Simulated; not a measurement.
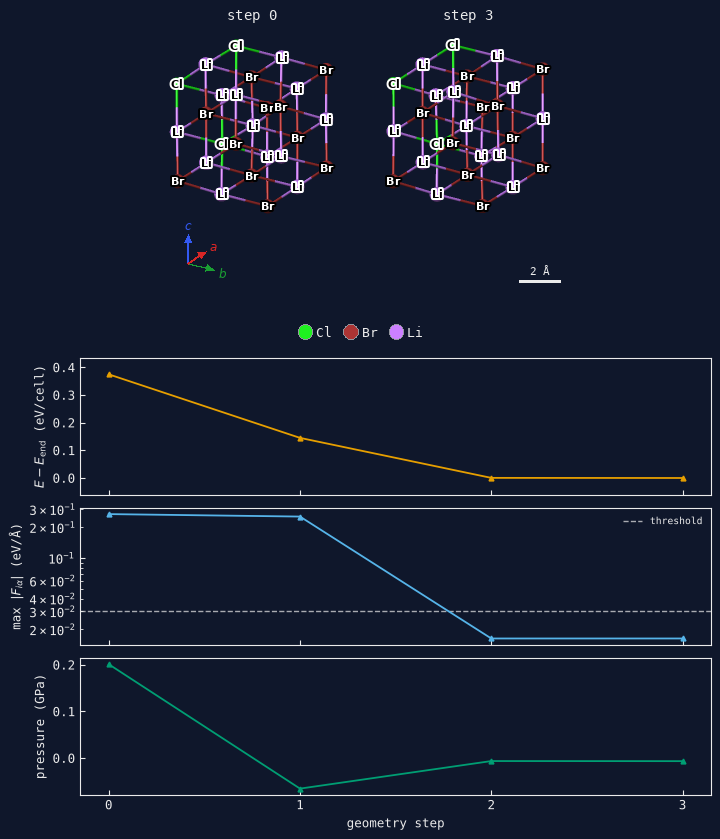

First and last geometry of a relaxation of solid Cl8Br24Li32 (a generated structure, set up in P1), with the history of the run. Style: ball-and-stick. Shown: the atoms within 5.0 Å of the atom that moves most (axes of the cell of the calculation), from a free direction.

These are results of an electronic-structure code, DFT, PBEsol, PAW, plane waves, not measurements. (plane-wave cutoff 420 eV; k-point mesh 1 × 1 × 1; mesh shifted by (0.25, 0.25, 0.25); no spin polarisation; cell relaxed at fixed shape; force threshold 0.03 eV/Å; at most 80 steps)

Read the history and describe the run.

Answer. It converged. The largest moves relative to the cell, 0.15 Å, are those of Li atoms. Largest moves by element: Li 0.15 Å, Br 0.09 Å, Cl 0.08 Å. The volume changes by +0.4 %, with a = b = c 10.650 → 10.666 Å (+0.1 %). Some distances before and after: Br–Li 2.638 → 2.809 Å, Br–Li 2.644 → 2.752 Å, Cl–Li 2.647 → 2.541 Å, Br–Li 2.705 → 2.809 Å. Among the angles between lasting bonds that change: Br–Li–Br 92.4° → 88.1°, Cl–Li–Br 87.8° → 91.7°, Br–Li–Br 91.0° → 88.2°. The space group stays P1 (No. 1). The energy falls by 0.375 eV per cell of the calculation in 3 geometry steps. The largest force component goes from 0.27 to 0.016 eV/Å. The pressure goes from 0.20 to −0.01 GPa. Cost: 5.4 s on 1 × NVIDIA GB300 Max-Q with 8 threads of Arm Neoverse-V2, peak memory 1.9 GiB.
